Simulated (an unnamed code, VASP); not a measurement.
# Cross-check of AlN (AlN(110)) between VASP and the unnamed code, part 3 of 3

One calculation is typed for both programs; each brings its own data sets. How far apart do they land? Of the first pair: The structure shown is the end of the VASP relaxation below. Valence electrons are named where the data sets of a main pair hold unlike numbers.

VASP 6.6.1 and the unnamed code.

So far: The starting structure; VASP: relaxation, PBEsol; the unnamed code: single point, PBEsol; Comparison; VASP: band structure, PBEsol.

## (6) the unnamed code: band structure, PBEsol

Level of this step: the unnamed code beside VASP: Kohn-Sham DFT, plane waves, PBEsol (unnamed code).

The same cell, functional, mesh and smearing now go to the unnamed code, which takes its cutoff from its data sets.

input.yaml reads:

```yaml
crystal:
  lattice:
    - [3.0943471961, 0.0, 0.0]
    - [0.0, 4.3760677714, 0.0]
    - [0.0, 0.0, 28.3773887844]
  atoms:
    - { symbol: Al, position: [0.0, 0.039189194, 0.2884033964] }
    - { symbol: Al, position: [0.5, 0.4965945963, 0.3343466764] }
    - { symbol: Al, position: [0.0, 0.9966060758, 0.3910619297] }
    - { symbol: Al, position: [0.5, 0.4955205233, 0.4452303198] }
    - { symbol: Al, position: [0.0, 0.9960618297, 0.5] }
    - { symbol: Al, position: [0.5, 0.4955205233, 0.5547696802] }
    - { symbol: Al, position: [0.0, 0.9966060758, 0.6089380703] }
    - { symbol: Al, position: [0.5, 0.4965945963, 0.6656533236] }
    - { symbol: Al, position: [0.0, 0.039189194, 0.7115966036] }
    - { symbol: "N", position: [0.0, 0.7431901998, 0.3357692928] }
    - { symbol: "N", position: [0.5, 0.2390256359, 0.281735093] }
    - { symbol: "N", position: [0.0, 0.7460288943, 0.4453588896] }
    - { symbol: "N", position: [0.5, 0.2476856723, 0.3904959478] }
    - { symbol: "N", position: [0.0, 0.7460288943, 0.5546411104] }
    - { symbol: "N", position: [0.5, 0.2462565868, 0.5] }
    - { symbol: "N", position: [0.0, 0.7431901998, 0.6642307072] }
    - { symbol: "N", position: [0.5, 0.2476856723, 0.6095040522] }
    - { symbol: "N", position: [0.5, 0.2390256359, 0.718264907] }
hamiltonian:
  xc: pbesol
  pseudopotentials: { kind: paw }
kpoints:
  mp_grid: { grid: [8, 6, 1] }
  band_path:
    path:
      - [0.0, 0.0, 0.0]
      - [0.07692, 0.0, 0.0]
      - [0.15385, 0.0, 0.0]
      - [0.26923, 0.0, 0.0]
      - [0.34615, 0.0, 0.0]
      - [0.42308, 0.0, 0.0]
      - [0.5, 0.0, 0.0]
      - [0.5, 0.07692, 0.0]
      - [0.5, 0.19231, 0.0]
      - [0.5, 0.26923, 0.0]
      - [0.5, 0.34615, 0.0]
      - [0.5, 0.46154, 0.0]
      - [0.5, 0.5, 0.0]
      - [0.42308, 0.5, 0.0]
      - [0.30769, 0.5, 0.0]
      - [0.23077, 0.5, 0.0]
      - [0.11538, 0.5, 0.0]
      - [0.03846, 0.5, 0.0]
      - [0.0, 0.5, 0.0]
      - [0.0, 0.38462, 0.0]
      - [0.0, 0.30769, 0.0]
      - [0.0, 0.23077, 0.0]
      - [0.0, 0.11538, 0.0]
      - [0.0, 0.03846, 0.0]
      - [0.03846, 0.03846, 0.0]
      - [0.11538, 0.11538, 0.0]
      - [0.19231, 0.19231, 0.0]
      - [0.30769, 0.30769, 0.0]
      - [0.38462, 0.38462, 0.0]
      - [0.5, 0.5, 0.0]
    npoints: 1
scf:
  occupations: { method: gaussian, width: 0.03 }
  n_extra_bands: 15
efield:
  axis: 3
  dipole_correction: true
  ramp_width: 0.04
output:
  forces: true
  eigenvalues: true
```

Launch:

```console
dft run input.yaml --threads 8 --pin off --max-ram 18432MiB --backend cpu --events-out ev --progress --plain --runs-dir out
```

Numbers of over 12 decimals in the logs are rounded to 6 here.

The log of the run:

```text
[...]
Crystal: 18 atoms, lattice volume = 384.260 Å³
Basis set: ecut = 420 eV, 7491 PW (Γ), exchange–correlation on 48×60×384 points (8 copies of the dense FFT grid, shifted against one another)
Bands: 51, of which v1, the nominal top of the filled ones, is band 36 counted from 1 (35 counted from 0)
Symmetry: 2 space group operations
[...]
k-point 0: bands = [... 32 lower, 0.1389, 0.1697, 0.3564, 0.3955, 3.4045, 3.6156, 3.7010, 4.4814, ... 11 higher]
  k-point 1: bands = [... 32 lower, 0.0286, 0.0343, 0.2921, 0.3889, 3.8240, 3.9182, 4.0946, 4.8135, ... 11 higher]
  k-point 2: bands = [... 32 lower, -0.2211, -0.1926, 0.3450, 0.3503, 4.3627, 4.3941, 5.1131, 5.6948, ... 11 higher]
  k-point 19: bands = [... 32 lower, -0.4279, -0.3756, 0.6285, 0.7054, 4.9188, 4.9473, 6.1524, 6.3592, ... 11 higher]
[key lines of the parts left out:]
SCF converged after 8 iterations
Free energy (F): -8149.116249 eV
Fermi energy:    2.039317 eV
Dipole field:    D = -0.000001 V/Å  (p = -0.000002 e·Å, saw-weighted, corrected)
Work function:   Φ+ = 4.3550 eV   Φ− = 4.3549 eV
```

Run time: 21 s. Hardware: 8 threads of Arm Neoverse N1, shared host; peak memory 1.3 GiB; 2.8 min of CPU time.

## (7) Comparison

Compared:

| quantity | unnamed code | VASP | difference |
| --- | --- | --- | --- |
| gap over the path points (eV) | 2.668 | 2.652 | +0.016 |

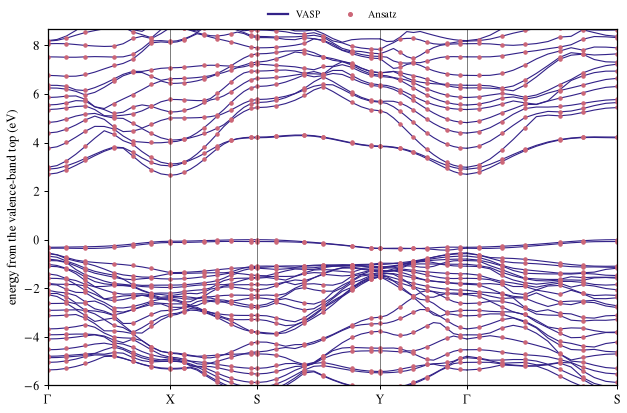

Bands from VASP (lines) and levels from the unnamed code (dots). Dots without a line are higher empty bands that the VASP plot leaves out.

Levels at points of the path, from each program's valence-band top (eV; 4 filled, then empty):

| k (reciprocal lattice) | unnamed code | VASP |
| --- | --- | --- |
| 0.000 0.000 0.000 | -0.57 -0.54 -0.35 -0.31 2.70 2.91 3.00 | -0.57 -0.54 -0.35 -0.31 2.69 2.90 2.98 |
| 0.077 0.000 0.000 | -0.77 -0.72 -0.35 -0.30 2.89 3.05 3.26 | -0.78 -0.73 -0.35 -0.30 2.88 3.04 3.24 |
| 0.154 0.000 0.000 | -0.95 -0.89 -0.36 -0.29 3.27 3.36 3.85 | -0.96 -0.90 -0.36 -0.29 3.26 3.34 3.84 |
| 0.269 0.000 0.000 | -1.35 -0.98 -0.32 -0.24 3.79 3.83 4.35 | -1.36 -0.99 -0.32 -0.25 3.78 3.81 4.34 |
| 0.346 0.000 0.000 | -1.48 -1.06 -0.24 -0.18 3.46 3.62 3.95 | -1.49 -1.07 -0.24 -0.18 3.45 3.60 3.93 |
| 0.423 0.000 0.000 | -1.53 -1.18 -0.16 -0.10 2.89 3.19 3.38 | -1.55 -1.19 -0.16 -0.10 2.87 3.17 3.37 |
| 0.500 0.000 0.000 | -1.38 -1.35 -0.12 -0.06 2.67 3.06 3.13 | -1.39 -1.36 -0.12 -0.06 2.65 3.04 3.11 |
| 0.500 0.077 0.000 | -1.38 -1.33 -0.11 -0.06 2.78 3.19 3.20 | -1.39 -1.34 -0.11 -0.06 2.77 3.17 3.19 |
| 0.500 0.192 0.000 | -1.36 -1.28 -0.09 -0.04 3.30 3.55 3.79 | -1.37 -1.29 -0.09 -0.04 3.29 3.54 3.78 |
| 0.500 0.269 0.000 | -1.35 -1.23 -0.08 -0.02 3.76 3.86 4.37 | -1.36 -1.24 -0.08 -0.02 3.74 3.85 4.35 |

At this near-relaxed geometry the largest component of a force difference is 16 meV/Å. Among the levels compared at these points, filled levels agree within 11 meV and empty ones within 20 meV. With vacuum in the cell, a pressure given here is an average over mostly empty space and none of the material.

## (8) Summary of results

| Item | Value |
| --- | --- |
| difference in gap on the k mesh (single point, PBEsol) | 0.017 eV |
| r.m.s. force difference (single point, PBEsol) | 8.0 meV/Å |
| largest difference of a filled level at the path points (band structure, PBEsol) | 11 meV |
| r.m.s. force difference (band structure, PBEsol) | 7.6 meV/Å |

What this shows: The r.m.s. force difference is 8.0 meV/Å (single point, PBEsol), within the 12 meV/Å picked in this series as the mark of a large difference. Such differences can come from data sets, numerical settings and the points named under the comparisons, not from the functional's error against experiment.

[Lines on the potential files, build, host, timing and source positions are cut from VASP's logs without a mark.]

[Logs are printed without paths, hosts, clocks, repeated set-up lines and the standing remarks that a program may print on its own settings, such as how far it seeks lower states.]

[Hosts, paths, dates, database ids (printed as entryN), source tags and the programs' standing remarks are cut or masked in the printed files.]
